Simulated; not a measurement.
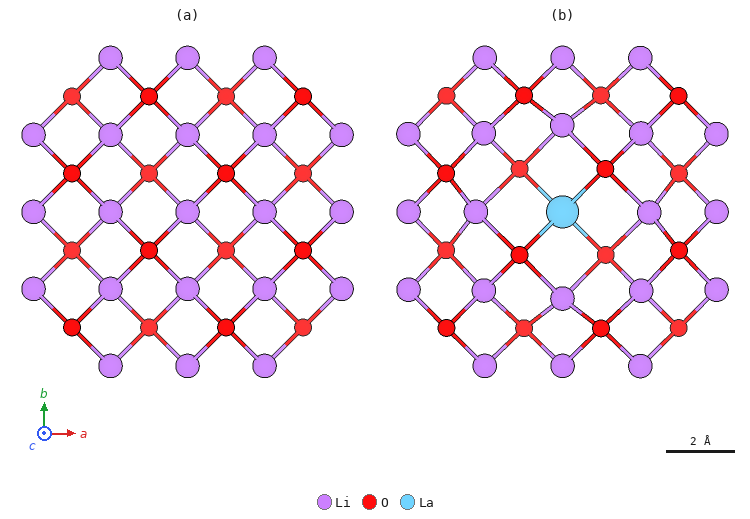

Left: perfect Li$_{2}$O. Right: the same region with one point defect, after relaxing the atoms in a supercell of 96 sites. Style: ball-and-stick. Shown: the atoms within 5.4 Å of one point, in a slice 4.2 Å thick across the line of sight, along the c axis.

Computed with an electronic-structure code, DFT, PBEsol, PAW, plane waves. Set-up: plane-wave cutoff 420 eV; k-point mesh 1 × 1 × 1; mesh shifted by (0.25, 0.25, 0.25); collinear spin. Fermi-Dirac smearing of 0.01 eV. A uniform background neutralises the charged cell. The axes drawn are those of the host's conventional cell.

Question: What kind of defect was made?

Answer: A lithium atom is replaced by lanthanum.

The charge state of the cell is +1.

Question: What does the relaxation do around it?

Answer: In the host the Li atom has 4 O at 1.98 Å, 6 Li at 2.29 Å; the La atom ends with 4 O at 2.21 to 2.22 Å, 6 Li at 2.58 Å. Of the host's atoms, a lithium atom moves furthest from its site, by 0.29 Å. The cell's net moment is 1.00 μB.

Limits of the set-up: the cell is charged, on a uniform background, and energies carry no finite-size correction.

Cost: the PBEsol relaxation behind this (96 atoms in its input) took 5.3 s (wall time) on one NVIDIA GB200 GPU, with 8 threads of Arm Neoverse V2. Command: `dft run in.yaml --threads 8 --pin off --max-ram 118750MiB --runs-dir r --events-out ev --progress --plain --backend cuda --devices 0, --max-vram 170GiB`. The machine was shared, and the program was a development build.
